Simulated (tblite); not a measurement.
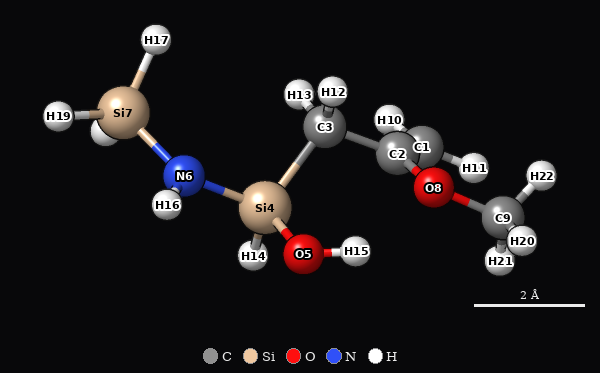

**Figure 1.** The structure (ball-and-stick view, seen at a tilt; atoms are numbered from 1 in the order of the input).

## Frequency calculation, with input and output: C₄H₁₃NO₂Si₂

C₄H₁₃NO₂Si₂, computed with GFN2-xTB harmonic vibrations, gas phase (tblite 0.8.0).

It belongs to a series of runs on one base structure; here: H on C replaced by OCH3.

### Input file
```
{"job": {"kind": "ir", "xc": "GFN2-xTB", "basis": "xTB"}, "charge": 0, "multiplicity": 1}
C     -1.972998     1.484258     0.665364
C     -1.384771     0.616545    -0.147483
C      0.037014     0.703499    -0.586254
Si     1.020727    -0.773365     0.109940
O      0.388906    -2.183036    -0.396814
N      2.629887    -0.744086    -0.512778
Si     3.766324     0.557551    -0.541470
O     -1.977090    -0.511855    -0.668916
C     -3.317563    -0.769470    -0.333583
H     -1.424410     2.334830     1.022702
H     -2.990345     1.399065     1.000415
H      0.074312     0.665029    -1.675500
H      0.462527     1.650431    -0.269800
H      0.998904    -0.738355     1.577081
H     -0.539061    -2.169504    -0.628447
H      2.983058    -1.655166    -0.750091
H      3.321993     1.579634    -1.495611
H      3.872940     1.162685     0.789955
H      5.038484    -0.031464    -0.961480
H     -3.588757    -1.687130    -0.853912
H     -3.437894    -0.912331     0.744940
H     -3.972598     0.041622    -0.665140
```

The first line tells a small driver script what to run in tblite; the rest is the geometry in Å.

Run as:
```bash
OMP_NUM_THREADS=1 python <driver script> task.json out
```

### Output
```
mode    cm-1     km/mol
  1     -19.6      2.28
  2      18.9      0.48
  3      53.9      1.28
  4      67.8      1.67
  5      85.6      2.90
  6     107.3      0.49
  7     163.9      3.65
  8     184.6     11.59
  9     225.4     15.44
 10     232.5      0.22
 11     238.5      5.83
 12     266.4     72.05
 13     306.1      5.91
 14     367.7    123.79
 15     388.8     11.17
 16     496.6      2.76
 17     558.4      4.84
 18     574.7     38.55
 19     591.3     51.64
 20     664.9     70.27
 21     682.5     56.75
 22     695.5     46.37
 23     728.2    251.66
 24     754.0     29.81
 25     762.5    233.10
 26     787.8     51.48
 27     798.8    197.28
 28     817.1     21.48
 29     823.7    235.94
 30     867.9     60.33
 31     872.0    533.91
 32     913.8    163.45
 33     956.1      7.62
 34    1003.5    277.48
 35    1070.5     15.55
 36    1109.9     56.54
 37    1124.8      2.19
 38    1164.8      3.37
 39    1192.6    309.60
 40    1211.4    133.48
 41    1246.5    149.88
 42    1395.6      3.86
 43    1418.3      6.70
 44    1456.5      4.98
 45    1469.2      3.82
 46    1491.3      5.48
 47    1718.0    160.39
 48    2203.5    156.28
 49    2216.1    496.80
 50    2229.5    321.29
 51    2248.1    294.82
 52    2936.4     38.48
 53    2953.3     31.36
 54    2978.7     35.04
 55    3020.5     20.18
 56    3045.1     31.15
 57    3133.3     18.49
 58    3160.3     37.44
 59    3497.8      0.95
 60    3614.1     69.55
```

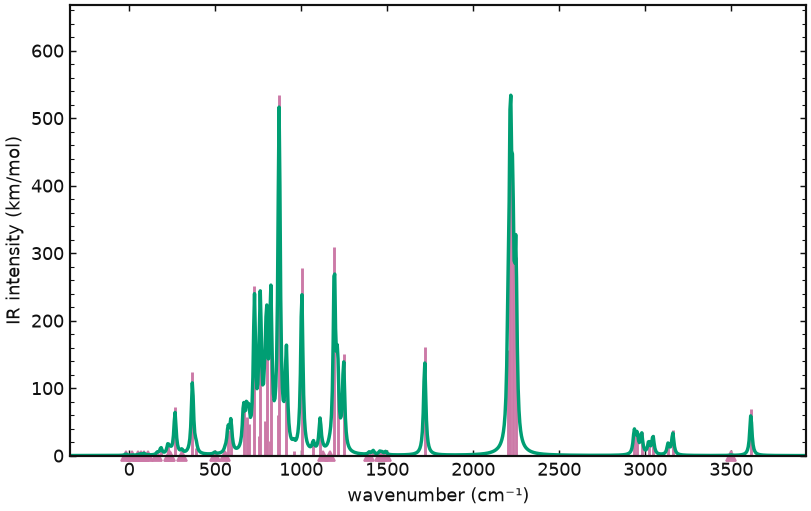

**Figure 2.** Harmonic infrared spectrum, unscaled: sticks (degenerate modes added up, dark ones marked on the axis) with a Lorentzian envelope of 16 cm⁻¹ full width, scaled to the tallest stick; imaginary modes are drawn at negative wavenumbers. 60 modes from 20i to 3614 cm⁻¹, 1 imaginary beyond 8i (20i cm⁻¹): not a clean minimum; so soft a mode can be a shallow saddle, an incomplete relaxation or noise of the force constants. The strongest line is at 872 cm⁻¹ (534 km/mol).

### Key numbers

```json
{"quantity": "outcome", "value": "converged"}
{"quantity": "total energy", "value": "−810.3373 eV"}
{"quantity": "zero-point energy", "value": "102.0180 kcal/mol"}
{"quantity": "hardware", "value": "1 CPU thread, shared host"}
{"quantity": "wall time", "value": "2.1 s"}
{"quantity": "peak memory", "value": "0.18 GiB"}
```

Hardware used: one thread of AMD EPYC 7R43. The machine was shared with other jobs.
